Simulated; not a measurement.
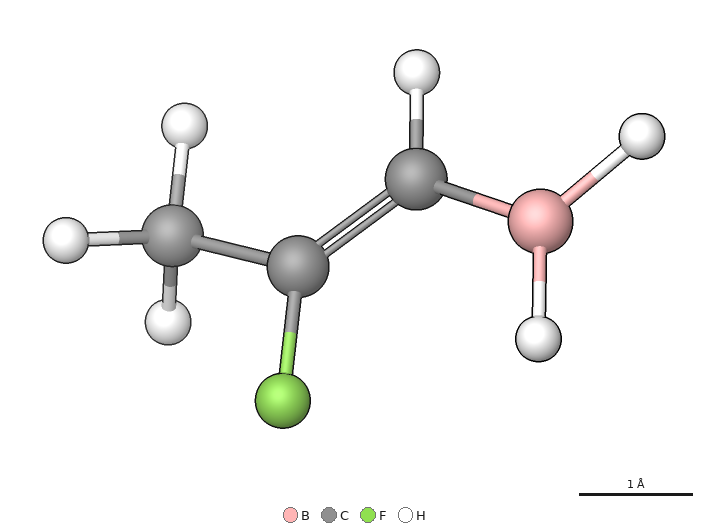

The structure as it stands in the input.

The calculation was set up as follows.

```yaml
crystal:
  periodic: [false, false, false]
  atoms:
    - {symbol: B, position_ang: [-0.758723, 1.512994, 1.333183]}
    - {symbol: C, position_ang: [-0.198060, 0.197652, 0.811143]}
    - {symbol: C, position_ang: [0.097530, -0.043155, -0.475470]}
    - {symbol: C, position_ang: [0.641586, -1.280326, -1.076748]}
    - {symbol: F, position_ang: [-0.092092, 0.896839, -1.401598]}
    - {symbol: H, position_ang: [-0.995157, 1.638852, 2.499679]}
    - {symbol: H, position_ang: [-0.967864, 2.427333, 0.593294]}
    - {symbol: H, position_ang: [-0.002498, -0.640018, 1.474247]}
    - {symbol: H, position_ang: [1.587930, -1.063522, -1.580413]}
    - {symbol: H, position_ang: [-0.048180, -1.658171, -1.836912]}
    - {symbol: H, position_ang: [0.800729, -2.045480, -0.319906]}
basis:
  gaussian: {orbitals: "6-31G*"}
hamiltonian: {xc: {name: r2SCAN}}
md: {timestep: 0.5 fs, n_steps: 50, ensemble: nvt_langevin, temperature: 1000, initial_velocities: maxwell_boltzmann, friction: 0.01, seed: 918}
```

Command:

```sh
dft run in.yaml --threads 4 --pin off --events-out ev --progress --plain --max-ram 10444MiB
```

Output (its end):

```
mean field -6596.40662385 eV, -242.4134722214 hartree, gradient 2.6e-5 eV, S^2 0.000000; 0 other end points of the search recorded, 0 dependent functions left out
the calculation of the forces begins
reference -6596.40663079 eV, -242.4134724766 hartree; 19, 19 occupied and 68, 68 virtual orbitals, 1030 factors
1030 factors; their error is unknown
mean field -6596.40662385 eV, -242.4134722214 hartree, gradient 2.5e-5 eV, S^2 0.000000; 1 other end points of the search recorded, 0 dependent functions left out
the calculation of the forces begins
reference -6596.40663079 eV, -242.4134724766 hartree; 19, 19 occupied and 68, 68 virtual orbitals, 1030 factors
md step    50: t =    25.00 fs  T =   542.7 K  F+E_penalty+E_count = -6596.40662385 eV  E_kin = 0.771691 eV  (50 SCF iters)
Total energy: -6596.40663079 eV, -242.4134724766 hartree
Atom 0 at    -0.540052     1.595306     1.326006 Å, force    -0.596484    -1.215002     1.980438 eV/Å
Atom 1 at    -0.105194     0.123057     0.928514 Å, force     0.312032     1.986441    -1.815426 eV/Å
Atom 2 at     0.057279    -0.128176    -0.411804 Å, force     0.611860     0.172373    -1.013900 eV/Å
Atom 3 at     0.554877    -1.323226    -1.272239 Å, force     0.466536    -0.962058     2.913102 eV/Å
Atom 4 at    -0.213707     0.890658    -1.292895 Å, force    -0.132810    -0.261957     0.499362 eV/Å
Atom 5 at    -0.376592     2.134040     2.477141 Å, force     0.389525    -0.801253    -1.407247 eV/Å
Atom 6 at    -1.415607     2.092383     0.718940 Å, force     0.016262     0.526576    -0.739857 eV/Å
Atom 7 at     0.306868    -0.570165     1.618517 Å, force     0.224710    -0.883402     0.608774 eV/Å
Atom 8 at     1.684315    -1.472610    -1.328740 Å, force    -1.116007     0.491482     0.605795 eV/Å
Atom 9 at     0.282290    -1.244164    -2.313709 Å, force    -0.832856     0.034576    -0.194483 eV/Å
Atom 10 at     0.130659    -2.234167    -0.700256 Å, force     0.657232     0.912223    -1.436559 eV/Å
Dipole moment:     0.260421    -0.475343    -0.191251 e Å
```

Self-consistency was reached.

The calculation behind this (11 atoms in its input) took 1.9 min (wall time) on 4 threads of Arm Neoverse N1. The host was shared, so the time is rough. The program was a development build.
